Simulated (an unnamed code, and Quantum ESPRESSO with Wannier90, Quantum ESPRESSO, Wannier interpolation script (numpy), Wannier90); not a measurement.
# Do two codes agree on the Hall response of 1 ML Ni on Rh(111), fcc site, 1 substrate layers?

Aim: run one cell of 1 ML Ni on Rh(111), fcc site, 1 substrate layers through two programs and see how far the Hall conductivities agree.

Program: unnamed code, and Quantum ESPRESSO with Wannier90. Level of theory: PBEsol, plane waves, spinors with spin–orbit coupling; Wannier interpolation. Results are calculated unless marked as measured.

### 1. The structure

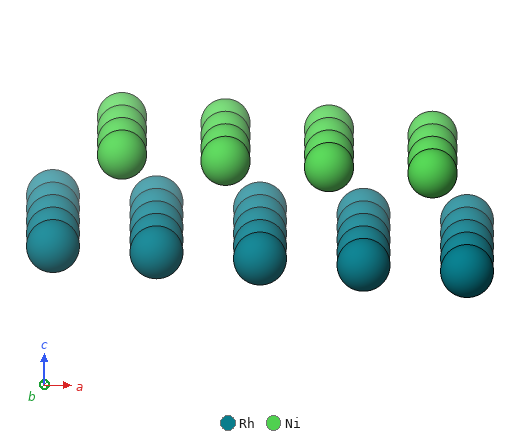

The starting structure, seen nearly edge on (rhodium blue, nickel green). 4×4×1 cells are drawn. Some periodic images of atoms are drawn too.

The cell holds 2 atoms: 1 Rh and 1 Ni. Cell: a = 2.684 Å, b = 2.684 Å, c = 16.065 Å, α = 90.0°, β = 90.0°, γ = 120.0°. pseudomorphic film on a typed substrate lattice, hard-sphere layer spacings, unrelaxed, 14 A of vacuum. Vacuum lies along c.

Structure file:

```cif
data_structure
_symmetry_space_group_name_H-M 'P 1'
_symmetry_Int_Tables_number 1
_cell_length_a 2.6840
_cell_length_b 2.6840
_cell_length_c 16.0653
_cell_angle_alpha 90.000
_cell_angle_beta 90.000
_cell_angle_gamma 120.000
_cell_volume 100.22
loop_
_atom_site_label
_atom_site_type_symbol
_atom_site_fract_x
_atom_site_fract_y
_atom_site_fract_z
_atom_site_occupancy
Rh1 Rh 0.00000 0.00000 0.43572 1
Ni2 Ni 0.66667 0.33333 0.56428 1
```

 

### 2. SCF on spinors, the unnamed code

Without spin–orbit coupling the anomalous Hall conductivity of a collinear magnet vanishes, so the run uses two-component states. It also sets the energy scale for the windows of the Wannier step. With the coupling on, the direction of the moments lowers the symmetry and decides which components may be finite. A path through the zone is solved too, as a test for the model.

Starting order: parallel moments, majority spin along (0.00, 0.00, 1.00).

input.yaml

```yaml
crystal:
  lattice:
    - [2.683965, 0.0, 0.0]
    - [-1.341983, 2.324382, 0.0]
    - [0.0, 0.0, 16.065287]
  atoms:
    - { symbol: Rh, position: [0.0, 0.0, 0.435722] }
    - { symbol: Ni, position: [0.666667, 0.333333, 0.564278], spin: 1.0, spin_axis: [0.0, 0.0, 1.0] }
kpoints:
  mp_grid: { grid: [9, 9, 1] }
  band_path:
    path:
      - [0.0, 0.0, 0.0]
      - [0.4999999665, -7.95e-08, 0.0]
      - [0.333333311, 0.3333332762, 0.0]
      - [0.0, 0.0, 0.0]
    npoints: 15
scf:
  occupations: { method: fermi_dirac, width: 0.05 }
  n_extra_bands: 19
  max_iter: 120
hamiltonian:
  xc: pbesol
  pseudopotentials: { kind: nc_fr }
magnetization:
  noncollinear: true
  spin_orbit: true
basis:
  ecutwfc: 1070.0
output:
  write_bands: true
  eigenvalues: true
checkpoint:
  write: ck
```

The run is started by

```console
> dft run input.yaml --threads 2 --pin off --max-ram 6144MiB --backend cpu --events-out ev --progress --plain --runs-dir out
```

Numbers of over 12 decimals in the logs are rounded to 6 here.

The program printed:

```text
[...]
k-point 0: bands = [... 31 lower, 0.1495, 0.1993, 0.4766, 0.9139, 0.9742, 1.0343, 1.1937, 1.8597, ... 15 higher]
  k-point 1: bands = [... 31 lower, 0.2135, 0.2702, 0.4170, 0.8189, 0.9036, 0.9760, 1.0895, 1.3892, ... 15 higher]
  k-point 2: bands = [... 31 lower, 0.2091, 0.2690, 0.5477, 0.7403, 0.9579, 1.0352, 1.6472, 1.8715, ... 15 higher]
  k-point 18: bands = [... 31 lower, 0.3575, 0.8732, 1.0922, 1.3158, 1.6795, 6.6022, 6.8349, 6.9204, ... 15 higher]
[key lines of the parts left out:]
SCF converged after 27 iterations
Magnetization: |M| = 1.7280 μB,  M = (+0.0000, -0.0000, +1.7280) μB
Free energy (F): -7748.687601 eV
Fermi energy:    1.280507 eV
```

Elapsed: 4.7 min, on 2 threads of Arm Neoverse N1, shared host; peak memory 1.3 GiB; 9.4 min of CPU time.

This step gave:

```
Fermi energy  : 1.281 eV
magnetization : 1.728 μB
```

The run ends ferromagnetic, in the typed pattern.

The cutoff lies under the one recommended for these potentials, to save time; total energies need not be converged at it.

### 3. Wannier functions

Hall sums need up to millions of k-points, far too many to solve directly. Wannier functions carry the Hamiltonian from a coarse mesh to any point. States in the frozen window are kept exactly on the mesh, and the wide outer window gives the s and p orbitals states to project on.

Trial orbitals: Rh 5s, Rh 5p, Rh 4d, Ni 4s, Ni 4p and Ni 3d (36 spinor functions). The windows are counted from the Fermi energy of the run before: outer to 38.0 eV above it, frozen to 3.0 eV.

input.yaml, the sections that differ from step 2:

```yaml
kpoints:
  mp_grid: { grid: [9, 9, 1] }
checkpoint:
  read: ck
  post_process_only: true
output:
  wannier:
    kmesh: [6, 6, 1]
    projections:
      - { species: Rh, l: s, shell: 5 }
      - { species: Rh, l: p, shell: 5 }
      - { species: Rh, l: d, shell: 4 }
      - { species: Ni, l: s, shell: 4 }
      - { species: Ni, l: p, shell: 4 }
      - { species: Ni, l: d, shell: 3 }
    seedname: w
    disentanglement: { window: [-5.48, 39.28], frozen_window: [-5.48, 4.28] }
# crystal, scf, hamiltonian, magnetization, basis: as in step 2
```

The program printed:

```text
[...]
Rh: the file doesn't list 5p, so it is added from the neutral free atom
Ni: the file doesn't list 4p, so it is added from the neutral free atom
[...]
Crystal: 2 atoms, lattice volume = 100.224 Å³
Basis set: ecut = 1070 eV, 7915 PW (Γ)
Bands: 54, of which v1, the nominal top of the filled ones, is band 35 counted from 1 (34 counted from 0)
Symmetry: 3 space group operations + 3 with time reversal
[...]
--- Band table (eV; the first three rows and the last of 19) ---
  k-point 0: bands = [... 31 lower, 0.1495, 0.1993, 0.4766, 0.9139, 0.9742, 1.0343, 1.1937, 1.8597, ... 15 higher]
  k-point 1: bands = [... 31 lower, 0.2135, 0.2702, 0.4170, 0.8189, 0.9036, 0.9760, 1.0895, 1.3892, ... 15 higher]
  k-point 2: bands = [... 31 lower, 0.2091, 0.2690, 0.5477, 0.7403, 0.9579, 1.0352, 1.6472, 1.8715, ... 15 higher]
  k-point 18: bands = [... 31 lower, 0.3575, 0.8732, 1.0922, 1.3158, 1.6795, 6.6022, 6.8349, 6.9204, ... 15 higher]
[key lines of the parts left out:]
Magnetization: |M| = 1.7280 μB,  M = (+0.0000, -0.0000, +1.7280) μB
Free energy (F): -7748.687601 eV
Fermi energy:    1.280507 eV
```

Run time: 18 min. Hardware: 2 threads; peak memory 2.7 GiB.

The run wrote the overlaps, projections and energies for the next step.

### 4. Berry-phase sums

Now the model is summed over the zone. Several meshes show the convergence; the finer ones use the symmetry of the state to skip equivalent points.

A script picks the subspace from the projections, lowers the spread by a short descent, and takes spin and orbital operators from the orthonormalised projections. Pairs of states closer than 0.02 eV are damped in the spin and orbital sums (the key broadening serves the optics alone). Meshes are rounded to multiples of the Wannier mesh, and the results are averaged over the point group, which imposes its zeros and equalities. The tops of the windows are set anew from the energies on the Wannier mesh. The key l_leaves_out drops the listed p shells from the orbital operator. The cell holds 16.1 Å along the normal, vacuum included. Logs give S/cm of that cell; tables and results give the sheet's conductance, and components with a current or field along the normal have no meaning. The axis is that of the majority spin, which the programs print as a positive magnetization.

berry.in

```
seed = w
model = projections
fermi_energy = 1.28051
temperature = 200
threads = 2
electrons = 19
moments = 0.000 -0.000 0.733  0.000 0.000 0.915
meshes = 54 54 1  114 114 1  168 168 1
reduce_mesh = true
outer_window = -5.48 39.15
frozen_window = -5.48 4.28
subspace_iterations = 15
spread_steps = 150
start = atomic
l_leaves_out = 2 5  # p shells of the metals
broadening = 0.1
plane = -0.5 -0.5 -0.0  1 0 0  0 1 0
plane_points = 61
node_window = 0.2
node_mesh = 14
tight_binding_limit = true
bands_file = bands.tsv
path = 0 0 0  0.49999997 -7.95e-08 0  0.33333331 0.33333328 0  0 0 0
check_window = 1.5
```

The run is started by

```console
> python berry.py berry.in
```

The program printed:

```text
Wannier interpolation of Berry-phase quantities

 bands 158, functions 36, k-points 36 (6 6 1), neighbours 8
 states in the outer window: 116 to 141; frozen: 20 to 26
 subspace: Omega_I = 27.3986 A^2 after 15 iterations; least singular value of the projections 4.62e-06; spread descent 150 steps; share on the trial orbitals 0.9613
 total spread 37.6736 A^2
   n      centre (A)                     spread (A^2)
   1    0.0042    0.1820    7.5861     1.2855
   2    0.0293    0.1913    7.5525     1.1750
   3   -0.0136    0.1828    5.8731     1.3655
   4    0.0051    0.1717    5.8909     1.2420
   5    0.0513    0.0207    6.6053     2.0828
   6   -0.0391    0.0247    6.6016     2.3304
[...]
sums are averaged over 6 operations of the point group (3 with time reversal)
 Fermi level of the model for 19 electrons at 200 K: 1.3002 eV (+20 meV from the typed one)

 bands on the path within 1.5 eV of the Fermi level: miss against the run's own, r.m.s. 33.0 meV, largest 323 meV (973 levels)
 model ready after 27 s

 anomalous Hall conductivity at the Fermi level (S/cm)
   mesh            T = 0: yz          zx          xy    |  T: yz          zx          xy       seconds   points summed
   54   54    1          0.0         0.0       148.6  |         0.0         0.0       108.4       7.1      2916
  114  114    1          0.0         0.0       276.4  |         0.0         0.0       183.5       6.1      2520
  168  168    1          0.0         0.0       183.5  |         0.0         0.0       207.4      12.7      5220
 mesh 54 54 1: spin Hall z:xy x:yz y:zx      38.8       6.3      58.0; orbital    1003.9    -326.9     272.6; Nernst   0.000   0.000  -0.567
 mesh 114 114 1: spin Hall z:xy x:yz y:zx      75.4       5.7      80.8; orbital     976.8    -325.2     279.3; Nernst   0.000   0.000  -0.310
 mesh 168 168 1: spin Hall z:xy x:yz y:zx      55.2       6.4      73.7; orbital     973.6    -325.3     272.9; Nernst   0.000   0.000  -0.375
 without the off-diagonal position elements, mesh 114 114 1, at T:         0.0         0.0       182.5
 largest part removed by the averaging on the shifted mesh 54 54 1 (noise of model and mesh): ahc 2, shc 51, ohc 97

 at the Fermi level, T = 200 K: states below 19.000, density of states 4.099 /eV a cell
 anomalous Nernst conductivity yz zx xy (A/(m K)):     0.000     0.000    -0.375
 plasma energies xx yy zz (eV):    3.631    3.631    0.000
 spin moment of the model (muB):    0.000    0.000    1.701
 orbital moment about the atoms (muB):   0.0000   0.0000   0.1498
 spin Hall conductivity ((hbar/e) S/cm); rows current, columns field
   x       -56.1        0.0        0.0
             0.0       56.1        6.4
             0.0      -73.7        0.0
   y         0.0       56.1       -6.4
            56.1        0.0        0.0
            73.7        0.0        0.0
   z         0.0       55.2        0.0
           -55.2        0.0        0.0
             0.0        0.0        0.0
 orbital (atom-centred) Hall conductivity ((hbar/e) S/cm); rows current, columns field
   x      -112.7        0.0        0.0
             0.0      112.7     -325.3
             0.0     -272.9        0.0
   y         0.0      112.7      325.3
           112.7        0.0        0.0
           272.9        0.0        0.0
   z         0.0      973.6        0.0
          -973.6        0.0        0.0
             0.0        0.0        0.0
 Berry curvature dipole D_ab:   0.0000   0.0094   0.0000  -0.0094   0.0000   0.0000   0.0000   0.0000   0.0000

[...]
curvature map on 61 x 61 points: largest |Omega| x y z (A^2)       81.0       80.8      385.0

 touching points of neighbouring bands within 0.2 eV: 0 found (1 s; the search isn't exhaustive)
    k (fractional)              lower band  E-EF (eV)  Chern number

 done after 63 s
```

The job ended after 64 s (2 threads; peak memory 0.57 GiB).

The model follows the run's bands within 1.5 eV of the Fermi energy to 33 meV r.m.s. and 323 meV at worst, inside the 50 and 400 meV that were set as limits.

On the meshes from coarse to fine the Hall conductance at 200 K reads 0.450, 0.761 and 0.860 e²/h. The last step changes it by about 12 %, so the sum is not converged.

On the meshes from coarse to fine the spin Hall component z:xy at 200 K reads 0.161, 0.313 and 0.229 (hbar/e) e²/h. The last step changes it by about 37 %, so the sum is not converged.

T = 200 K, mesh [168, 168, 1]. Table of anomalous Hall conductivity, xy by shift of the Fermi energy, zero at the neutral filling:

```csv
shift of the Fermi energy (eV),"anomalous Hall conductivity, xy (e²/h)"
-1.4,-0.0680
-1.2,-1.97
-1.0,0.296
-0.8,-0.994
-0.6,-0.510
-0.4,-1.02
-0.2,-1.15
0.0,0.860
0.2,0.035
0.4,4.57
0.6,1.47
0.8,-0.523
1.0,0.093
1.2,0.732
1.4,2.06
```

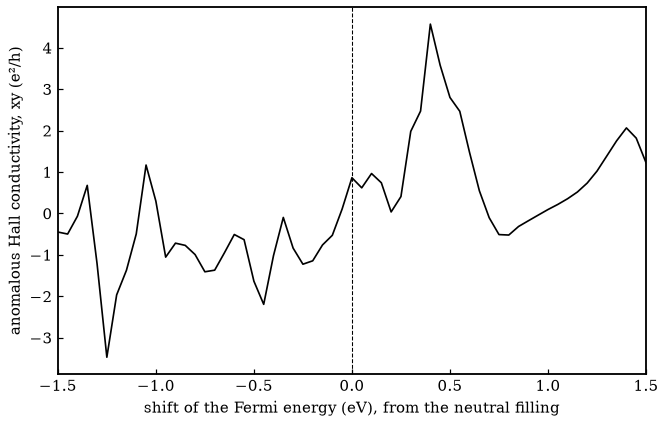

Anomalous Hall conductivity, xy against shift of the Fermi energy.

T = 200 K, mesh [168, 168, 1]. Table of spin Hall conductivity, z:xy by shift of the Fermi energy, zero at the neutral filling:

| shift of the Fermi energy (eV) | spin Hall conductivity, z:xy ((hbar/e) e²/h) |
| --- | --- |
| -1.4 | -0.129 |
| -1.2 | 1.04 |
| -1.0 | -0.742 |
| -0.8 | -0.249 |
| -0.6 | 0.221 |
| -0.4 | 1.39 |
| -0.2 | 0.307 |
| 0.0 | 0.229 |
| 0.2 | 0.078 |
| 0.4 | 0.16 |
| 0.6 | 1.15 |
| 0.8 | 0.837 |
| 1.0 | 0.464 |
| 1.2 | 0.496 |
| 1.4 | 0.790 |

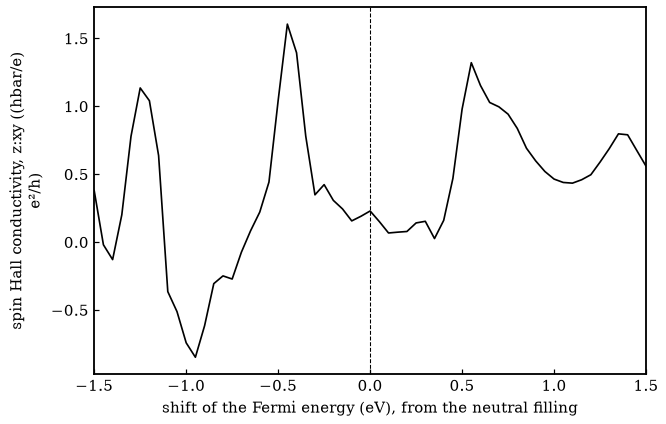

Spin Hall conductivity, z:xy against shift of the Fermi energy.

### 5. SCF on spinors, Quantum ESPRESSO

The second program starts from the same cell and the same pattern of moments (typed as fractions of the valence charge, somewhat larger).

Starting order: parallel moments, majority spin along (0.00, 0.00, 1.00).

scf.in

```
&control
  calculation = 'scf', prefix = 'w', outdir = './tmp', pseudo_dir = './pseudo'
/
&system
  ibrav = 0, nat = 2, ntyp = 2
  ecutwfc = 83
  occupations = 'smearing', smearing = 'fd', degauss = 0.003675
  nbnd = 55
  noncolin = .true., lspinorb = .true.
  starting_magnetization(2) = 0.083, angle1(2) = 0.0000, angle2(2) = 0.0000
/
&electrons
  conv_thr = 1e-09, mixing_beta = 0.4, mixing_mode = 'plain', electron_maxstep = 100
/
CELL_PARAMETERS angstrom
 2.68396500 0.00000000 0.00000000
 -1.34198300 2.32438200 0.00000000
 0.00000000 0.00000000 16.06528700
ATOMIC_SPECIES
 Rh 1.0 Rh.upf
 Ni 1.0 Ni.upf
ATOMIC_POSITIONS crystal
 Rh 0.00000000 0.00000000 0.43572200
 Ni 0.66666700 0.33333300 0.56427800
K_POINTS automatic
 9 9 1 0 0 0
```

The run is started by

```console
> OMP_NUM_THREADS=1 mpirun -n 2 pw.x -nk 2 -in scf.in > scf.out
```

The program printed:

```text
[excerpt: banner, timings and solver notes left out]
Program PWSCF v.7.5 starts
     bravais-lattice index     =            0
     lattice parameter (alat)  =       5.0720  a.u.
     unit-cell volume          =     676.3468 (a.u.)^3
     number of atoms/cell      =            2
     number of atomic types    =            2
     number of electrons       =        35.00
     number of Kohn-Sham states=           55
[...]
Called by *egterg:
     Called by h_psi:
     General routines
     Parallel routines
=------------------------------------------------------------------------------=
   JOB DONE.
=------------------------------------------------------------------------------=
=------------------------------------------------------------------------------=
   JOB DONE.
=------------------------------------------------------------------------------=
[key lines of the parts left out:]
total magnetization       =     0.00     0.00     1.73 Bohr mag/cell
!    total energy              =    -569.52442581 Ry
the Fermi energy is     1.2814 ev
convergence has been achieved in  21 iterations
```

This step gave:

```yaml
fermi_energy: 1.281 eV
magnetization: 0, 0, 1.73 μB
absolute_magnetization: 1.87 μB
```

The run ends ferromagnetic, in the typed pattern.

### 6. Non-self-consistent run

This interface needs every point of a uniform mesh, without symmetry, and many empty states for the outer window.

nscf.in

```
&control
  calculation = 'nscf', prefix = 'w', outdir = './tmp', pseudo_dir = './pseudo', verbosity = 'low'
/
&system
  ibrav = 0, nat = 2, ntyp = 2
  ecutwfc = 83
  occupations = 'smearing', smearing = 'fd', degauss = 0.003675
  nbnd = 176
  noncolin = .true., lspinorb = .true.
  starting_magnetization(2) = 0.083, angle1(2) = 0.0000, angle2(2) = 0.0000
  nosym = .true., noinv = .true.
/
&electrons
  conv_thr = 1e-09, mixing_beta = 0.4, mixing_mode = 'plain', electron_maxstep = 100, diago_full_acc = .true.
/
CELL_PARAMETERS angstrom
 2.68396500 0.00000000 0.00000000
 -1.34198300 2.32438200 0.00000000
 0.00000000 0.00000000 16.06528700
ATOMIC_SPECIES
 Rh 1.0 Rh.upf
 Ni 1.0 Ni.upf
ATOMIC_POSITIONS crystal
 Rh 0.00000000 0.00000000 0.43572200
 Ni 0.66666700 0.33333300 0.56427800
K_POINTS crystal
36
 0.0000000000 0.0000000000 0.0000000000 0.02777778
 0.0000000000 0.1666666667 0.0000000000 0.02777778
 0.0000000000 0.3333333333 0.0000000000 0.02777778
 ... (the rest of the uniform mesh)
```

The run is started by

```console
> OMP_NUM_THREADS=1 mpirun -n 2 pw.x -nk 2 -in nscf.in > nscf.out
```

The program printed:

```text
[excerpt: banner, timings and solver notes left out]
[banner, memory and clock lines left out]
     bravais-lattice index     =            0
     lattice parameter (alat)  =       5.0720  a.u.
     unit-cell volume          =     676.3468 (a.u.)^3
     number of atoms/cell      =            2
     number of atomic types    =            2
     number of electrons       =        35.00
     number of Kohn-Sham states=          176
     kinetic-energy cutoff     =      83.0000  Ry
     charge density cutoff     =     332.0000  Ry
[...]
38.1677  38.1897  38.6793  38.7229  38.8700  38.9081  39.3087  39.3349
    39.7167  39.8014  40.1367  40.1656  40.4485  40.5025  40.8660  40.8978
    41.2231  41.3088  41.7459  41.8393  41.9218  41.9777  42.8844  42.9665
    43.0559  43.1549  43.8906  43.9507  44.4014  44.4789  44.7568  44.8752
    45.4447  45.5071  45.8124  45.8271  46.2689  46.3252  46.6270  46.6681
     the Fermi energy is     1.2589 ev
     (compare with:     1.2814 eV, computed in scf)
     XML data file, pseudopotentials, collected wavefunctions
```

Hardware: 2 MPI ranks.

### 7. The interface to Wannier90

Overlaps between neighbouring points give spreads and the position operator; the spin matrices serve the spin current.

pw2wan.in

```
&inputpp
  outdir = './tmp', prefix = 'w', seedname = 'w'
  write_mmn = .true., write_amn = .true., write_spn = .true., spn_formatted = .true.
/
```

The run is started by

```console
> OMP_NUM_THREADS=1 mpirun -n 2 pw2wannier90.x -in pw2wan.in > pw2wannier90.out
```

The program printed:

```text
[excerpt: banner, timings and solver notes left out]
[banner, memory and clock lines left out]
     Reading nscf_save data
     ./tmp/w.save/
     IMPORTANT: XC functional enforced from input :
     Exchange-correlation= PBESOL
                           (   1   4  10   8   0   0   0)
     Any further DFT definition will be discarded
     Please, verify this is what you really want
     Reading collected, re-writing distributed wavefunctions
      Spin CASE ( non-collinear )
  Wannier mode is: standalone
  -----------------
  *** Reading nnkp
  -----------------
[...]
0.000000    0.000000    2.608069  1  1  1    1.000000
[... cut ...]
  *** Compute  A projections
  Number of local k points =       36
  AMN calculated
  ---------------
  *** Compute  M
  ---------------
  Number of local k points =       36
  MMN calculated
  ------------------
  *** Compute  Spin
  ------------------
  Number of local k points =       36
  SPIN calculated
  *** Orbital terms are not computed
  *** SHC terms are not computed
  ----------------
  *** Write bands
  ----------------
  *** Plot info is not printed
  *** Parity info is not printed
  ------------
  *** Stop pp
  ------------
     Internal routines:
     Internal routines:
```

[end of part 1 of 2]

[Logs and program files are shortened in this print: banners, set-up blocks, solver, clock and traceback lines can be left out without a mark of their own.]

[Logs are printed without paths, hosts, clocks, repeated set-up lines and the standing remarks that a program may print on its own settings, such as how far it seeks lower states.]

[Hosts, paths, dates, database ids (printed as entryN), source tags and the programs' standing remarks are cut or masked in the printed files.]

[Where a cell is said to come from a database of computed structures, the database is the Materials Project.]

[Lattice constants of own cells that a recipe calls measured were typed without a cited source.]
